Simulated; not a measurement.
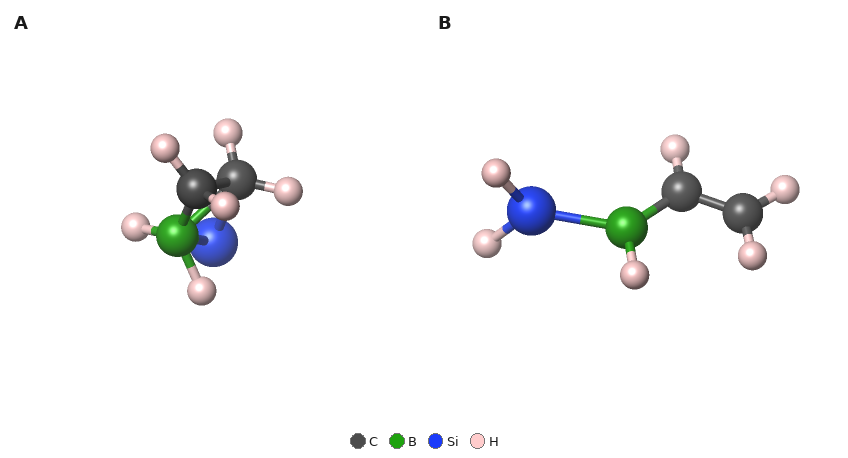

2 stationary structures of one formula. Charge +1, singlet. Geometries: PBE0-D4/def2-TZVP. Electronic energies: ωB97M-V/def2-TZVPP, without zero-point energy. No frequency run is at hand to confirm each as a minimum. Each is one conformer, not always the lowest.

**Which is lowest in energy, and by how much?**

A is lowest; B lies 1.134 eV above it.

Give E(B) − E(A) in eV at these levels too: B3LYP-D4/def2-TZVPP; r2SCAN-D4/def2-TZVPP; ωB97M-V/def2-TZVPP; PBE0-D4/def2-TZVPP; PBE-D4/def2-TZVPP; PBE0-D4/def2-TZVP; RHF-CCSD(T) (frozen core)/def2-TZVPP.

```json
{"level": "B3LYP-D4/def2-TZVPP", "E(B) − E(A) (eV)": "+0.688"}
{"level": "r2SCAN-D4/def2-TZVPP", "E(B) − E(A) (eV)": "+1.079"}
{"level": "ωB97M-V/def2-TZVPP", "E(B) − E(A) (eV)": "+1.134"}
{"level": "PBE0-D4/def2-TZVPP", "E(B) − E(A) (eV)": "+1.188"}
{"level": "PBE-D4/def2-TZVPP", "E(B) − E(A) (eV)": "+1.206"}
{"level": "PBE0-D4/def2-TZVP", "E(B) − E(A) (eV)": "+1.176"}
{"level": "RHF-CCSD(T) (frozen core)/def2-TZVPP", "E(B) − E(A) (eV)": "+0.934"}
```

Cost: 14 timed runs behind this (inputs of 10 atoms) took 2.3 to 89 s of wall time each (median 5.1 s), on 2 threads of Arm Neoverse V1. For example: PBE-D4/def2-TZVPP (2 runs), 2.3 to 2.5 s each; PBE0-D4/def2-TZVP relaxation, 89 s. Each time covers all that its run computed. The hosts were shared with other jobs. The program was a development build.
